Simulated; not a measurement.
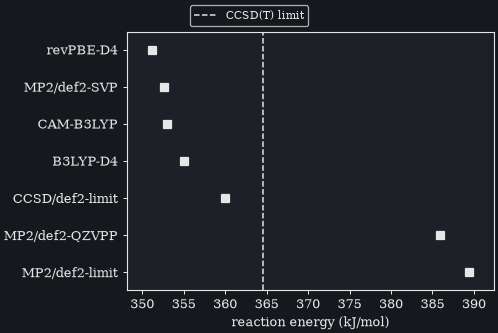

Electronic reaction energy of C₂H₁₁NSi₂ (C[SiH2]N(C)[SiH3]) → C₂H₉NSi (CN(C)[SiH3]) + SiH₂ ([SiH2]) [singlet] (SMILES in brackets) at several levels (functionals in def2-TZVPP unless a basis is named), isolated molecules at PBE0-D4 triple-zeta geometries, minima by their frequencies, no zero-point or thermal terms. The line is frozen-core CCSD(T) at the basis limit (MP2 extrapolated from triple and quadruple zeta, plus CCSD(T) less MP2 in a smaller set). No dispersion term is added to CAM-B3LYP. The distance of MP2/def2-SVP and MP2/def2-QZVPP to the limit includes basis error. The limit lies 9.6 kJ/mol from CCSD(T)/def2-TZVPP, so the line itself is uncertain by a part of that.

Question: Which level comes closest to the line (CCSD(T) limit), and which misses most?

Answer: Closest CCSD/def2-limit (360.0 kJ/mol), against 364.6 kJ/mol; farthest MP2/def2-limit (389.4 kJ/mol).

Question: Give the values.

Answer:
| level | kJ/mol | less CCSD(T) limit |
| --- | --- | --- |
| revPBE-D4 | 351.2 | −13.4 |
| MP2/def2-SVP | 352.6 | −12.0 |
| CAM-B3LYP | 353.0 | −11.6 |
| B3LYP-D4 | 355.0 | −9.5 |
| CCSD/def2-limit | 360.0 | −4.5 |
| MP2/def2-QZVPP | 385.9 | 21.3 |
| MP2/def2-limit | 389.4 | 24.8 |
| CCSD(T) limit | 364.6 | 0.0 |

Known limits of this run: one conformer of each flexible molecule.
